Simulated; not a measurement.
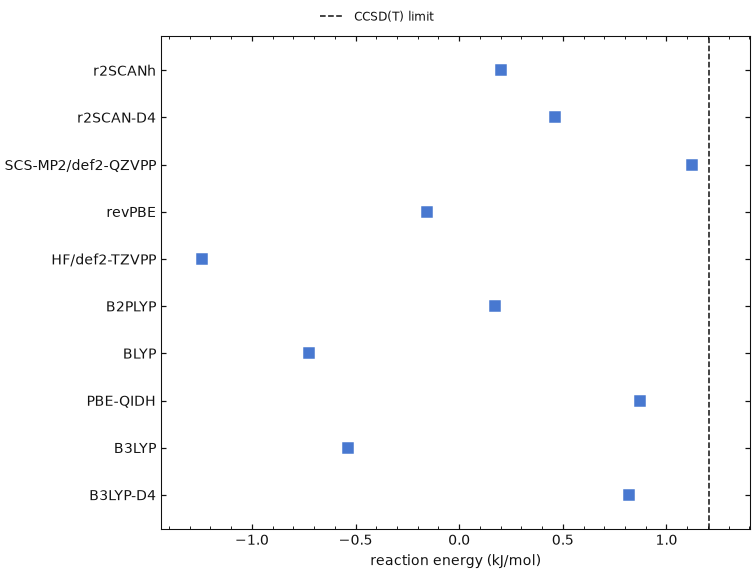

Electronic reaction energy of C₃H₆OS (SCC1CO1) + CH₃Cl (CCl) → C₃H₅ClO (ClCC1CO1) + CH₄S (CS) (SMILES in brackets) at several levels (functionals in def2-TZVPP unless a basis is named), isolated molecules at PBE0-D4 triple-zeta geometries, minima by their frequencies, no zero-point or thermal terms. The line is frozen-core CCSD(T) at the basis limit (MP2 extrapolated from triple and quadruple zeta, plus CCSD(T) less MP2 in a smaller set). B2PLYP and PBE-QIDH hold a correlation term that converges slowly with the basis, so part of the distance to the limit is basis error. No dispersion term is added to r2SCANh, revPBE, B2PLYP, BLYP, PBE-QIDH and B3LYP. The distance of SCS-MP2/def2-QZVPP to the limit includes basis error.

Which level comes closest to the line (CCSD(T) limit), and which misses most?

Answer. Closest SCS-MP2/def2-QZVPP (1.1 kJ/mol), against 1.2 kJ/mol; farthest HF/def2-TZVPP (−1.2 kJ/mol).

Give the values.

Answer.
```
             level  kJ/mol  less CCSD(T) limit
           r2SCANh     0.2                −1.0
         r2SCAN-D4     0.5                −0.7
SCS-MP2/def2-QZVPP     1.1                −0.1
            revPBE    −0.2                −1.4
     HF/def2-TZVPP    −1.2                −2.4
            B2PLYP     0.2                −1.0
              BLYP    −0.7                −1.9
          PBE-QIDH     0.9                −0.3
             B3LYP    −0.5                −1.7
          B3LYP-D4     0.8                −0.4
     CCSD(T) limit     1.2                 0.0
```

Caveats: one conformer of each flexible molecule.
